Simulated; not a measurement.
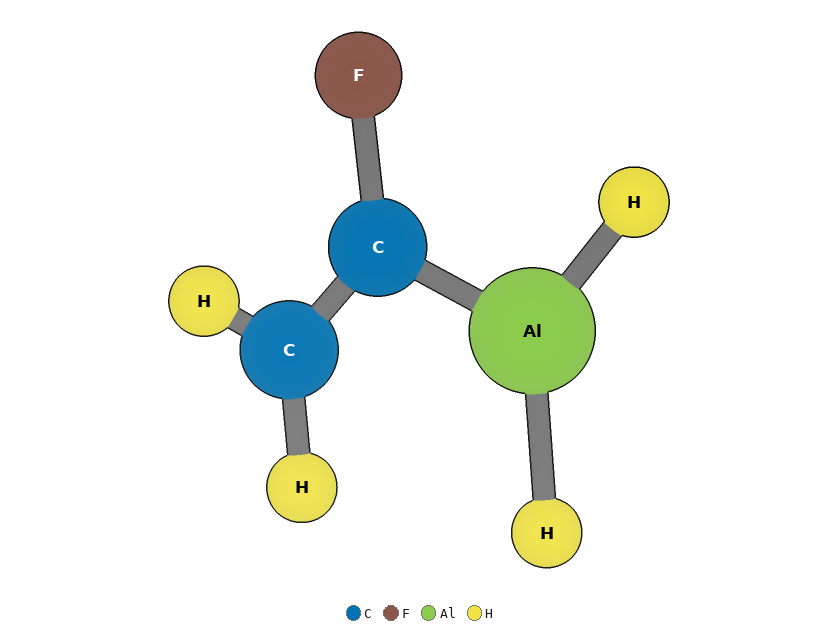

The picture shows the input geometry.

Input:

```yaml
crystal:
  periodic: [false, false, false]
  atoms:
    - {symbol: C, position_ang: [0.438404, 0.647237, 0.654846]}
    - {symbol: C, position_ang: [-0.102366, 0.509404, -0.344211]}
    - {symbol: F, position_ang: [-0.508816, 1.432623, -1.393389]}
    - {symbol: Al, position_ang: [-0.336950, -0.945239, -0.373087]}
    - {symbol: H, position_ang: [0.561052, 1.460568, 0.653770]}
    - {symbol: H, position_ang: [0.771242, -0.074056, 1.504416]}
    - {symbol: H, position_ang: [-0.987548, -1.055340, -1.591132]}
    - {symbol: H, position_ang: [0.164983, -1.975197, 0.888787]}
basis:
  gaussian: {orbitals: def2-SVP}
hamiltonian: {xc: pbe, dispersion: d4}
relax: {f_tol: 0.03, max_steps: 250}
```

It was started with:

```sh
dft run in.yaml --threads 2 --pin off --events-out ev --progress --plain --max-ram 4352MiB
```

What the program printed (its end):

```
889 factors; their error is unknown
mean field -11436.50653788 eV, -420.2838633246 hartree, gradient 1.8e-5 eV, S^2 0.000000; 1 other end points of the search recorded, 0 dependent functions left out
the calculation of the forces begins
reference -11436.50657472 eV, -420.2838646783 hartree; 19, 19 occupied and 61, 61 virtual orbitals, 889 factors
Total energy: -11436.63477479 eV, -420.2885759442 hartree
Atom 0 at     0.585934     1.015326     0.834174 Å, force     0.014313     0.007464     0.000781 eV/Å
Atom 1 at    -0.054123     0.569914    -0.269632 Å, force     0.004091     0.003078     0.011226 eV/Å
Atom 2 at    -0.410821     1.481400    -1.220693 Å, force    -0.004748    -0.001486    -0.005936 eV/Å
Atom 3 at    -0.503605    -1.326124    -0.583146 Å, force    -0.002548    -0.001865    -0.004767 eV/Å
Atom 4 at     0.823369     2.083777     0.978437 Å, force    -0.005617    -0.007914    -0.001551 eV/Å
Atom 5 at     0.887705     0.302621     1.616387 Å, force    -0.007121    -0.001449    -0.002209 eV/Å
Atom 6 at    -1.264218    -1.772051    -1.914240 Å, force     0.000692     0.001583     0.000817 eV/Å
Atom 7 at    -0.064240    -2.354865     0.558713 Å, force     0.000938     0.000588     0.001640 eV/Å
Dipole moment:     0.086549    -0.081564     0.189206 e Å
```

The run behind this (8 atoms in its input) took 17 s (wall time) on 2 threads of Arm Neoverse V1. The host was shared, and the program was a development build.
